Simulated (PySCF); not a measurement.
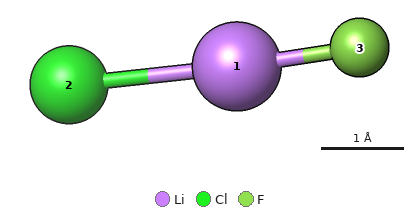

*The input geometry (ball-and-stick view, seen at a tilt; atoms are numbered from 1 in the order of the input). Sticks mark near contacts.*

Bond lengths as drawn: Cl–Li 2.17 Å and F–Li 1.59 Å.

## Run report: LiClF (charge −1), geometry relaxation

System: LiClF, charge −1.
Method: PBE0-D3(BJ)/def2-TZVPD geometry optimisation, gas phase (PySCF 2.14.0).

**Input**
```
{"job": {"xc": "PBE0", "basis": "def2-TZVPD", "d3": "d3bj", "grid": 3, "kind": "geom", "shake": 0.01}, "charge": -1, "multiplicity": 1, "parts": [{"atoms": "0-1", "charge": 0, "multiplicity": 1}, {"atoms": "2-2", "charge": -1, "multiplicity": 1}]}
Li     0.594121     0.157554    -0.992103
Cl    -0.480715     0.094431     0.886861
F      1.326979     0.243349    -2.395244
```

The first line tells a small driver script what to run in PySCF; the rest is the geometry in Å.

Command:
```bash
OMP_NUM_THREADS=1 python <driver script> task.json out
```

**Log**
```
step   0  E = -567.55868704  max force = 0.015144
step   1  E = -567.55985967  max force = 0.001678
step   2  E = -567.55988153  max force = 0.000961
step   3  E = -567.55989468  max force = 0.000349
optimisation converged
```

**Trajectory as extended XYZ (Å, eV, eV/Å), 4 frames, from step=0 to step=3**
```
3
Properties=species:S:1:pos:R:3:forces:R:3 step=0 energy=-15444.05852
Li    0.5941    0.1575   -0.9921   -0.3509  -0.0241   0.6218
Cl   -0.4807    0.0944    0.8869   -0.0759  -0.0191   0.1570
F     1.3270    0.2434   -2.3952    0.4268   0.0432  -0.7788
3
Properties=species:S:1:pos:R:3:forces:R:3 step=1 energy=-15444.09043
Li    0.5542    0.1809   -0.9798    0.0217  -0.0047  -0.0443
Cl   -0.4892    0.0313    0.9573    0.0297   0.0011  -0.0420
F     1.3388    0.2798   -2.4468   -0.0514   0.0036   0.0863
3
Properties=species:S:1:pos:R:3:forces:R:3 step=2 energy=-15444.09103
Li    0.5537    0.1806   -0.9797    0.0133  -0.0046  -0.0282
Cl   -0.4831    0.0278    0.9548    0.0192  -0.0014  -0.0212
F     1.3333    0.2837   -2.4444   -0.0325   0.0060   0.0494
3
Properties=species:S:1:pos:R:3:forces:R:3 step=3 energy=-15444.09138
Li    0.5522    0.1799   -0.9800   -0.0029  -0.0042   0.0037
Cl   -0.4666    0.0159    0.9531    0.0024  -0.0068   0.0142
F     1.3182    0.2962   -2.4423    0.0006   0.0110  -0.0179
```

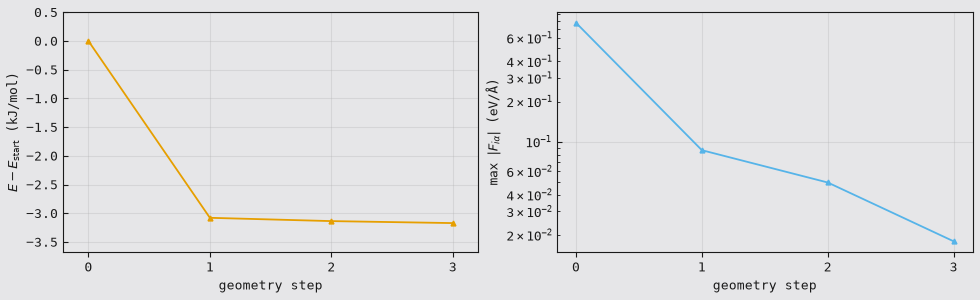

*Progress of the relaxation, step by step (steps are counted from 0).*

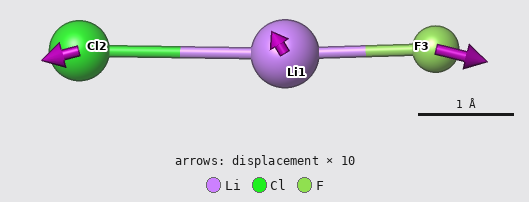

*The starting structure with the displacements as pink arrows, magnified 10 times (ball-and-stick view, seen at a tilt). The two geometries are laid on each other by the best rigid fit.*

The atom that moves furthest after the best rigid fit is F3 (0.057 Å). Largest moves by element: F 0.057 Å, Cl 0.042 Å, Li 0.028 Å. Among the contacts that change: Li1–F3 1.585 → 1.655 Å, Li1–Cl2 2.166 → 2.191 Å. Among the angles that change: Cl2–Li1–F3 177.4° → 179.7°. After 3 geometry steps the energy has fallen by 3.17 kJ/mol. The largest force component goes from 0.78 to 0.018 eV/Å. (Atoms are counted from 1 in the order of the input.)

**Key numbers**

| quantity | value |
| --- | --- |
| outcome | converged |
| total energy | −567.559895 hartree |
| point group | Cinfv |
| hardware | 1 CPU thread, shared host |
| wall time | 16 s |
| peak memory | 0.41 GiB |

Hardware used: one thread of Arm Neoverse N1. The machine was shared with other jobs.
